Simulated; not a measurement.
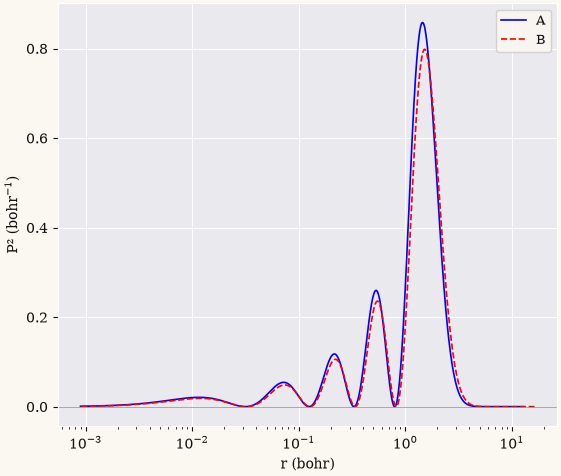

Two nuclei with the same 55 electrons, [Xe] 6s1 (high spin), were computed: Ba⁺; Cs. All numbers are computed, not measured: scalar-relativistic Kohn-Sham, LB94 model potential, spin-polarised, spherical densities, finite nucleus (the in-house radial solver).

The plot shows P² of the 5s down orbital in both runs (large components where relativistic).

> Assign A and B.

A is Ba⁺ (⟨r⟩ = 1.62 bohr, eigenvalue −44.9 eV); B is Cs (⟨r⟩ = 1.72 bohr, eigenvalue −31.6 eV). The larger nuclear charge pulls the orbital in.

Of two timed runs behind this, the shorter took 7.5 s of wall time and the longer 10 s, on one thread (processor not recorded).
